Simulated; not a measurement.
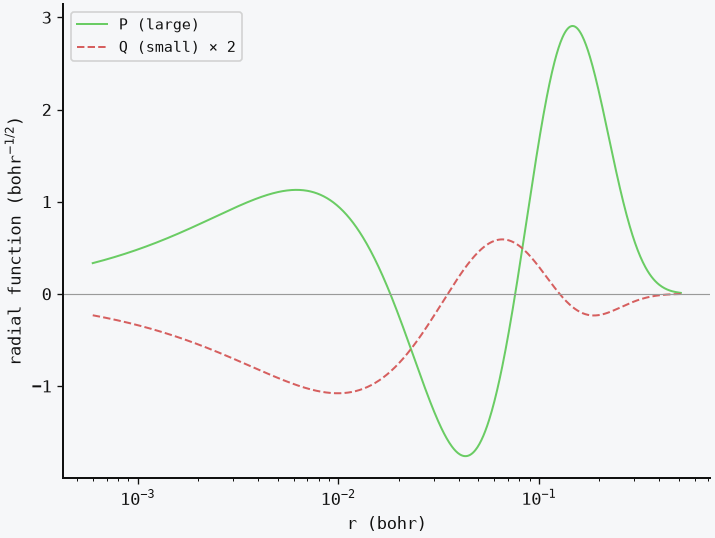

The Po⁷³⁺ ion in the configuration [Ne] 3s1. Level of theory: Dirac Kohn-Sham, LDA (Slater exchange, Perdew-Wang correlation), spin-unpolarised, spherical densities, point nucleus. Computed with the in-house radial solver.

The plot shows the large and small radial components of one occupied spinor.

**Which spinor (n, l, j) is it?**

It is 3s1/2. The spinor has κ = −1: the large component has l = 0 and 2 radial nodes (r = 0.0182 and 0.0763 bohr), the small one has l = 1. The small component carries 0.99 % of the norm; ⟨r⟩ = 0.154 bohr and the eigenvalue is −9659 eV. The nodes of P give n − l − 1 and its extent picks the shell; Q has as many nodes as P for κ < 0 and one more for κ > 0.

The run behind this took 0.07 s on one thread (processor not recorded).
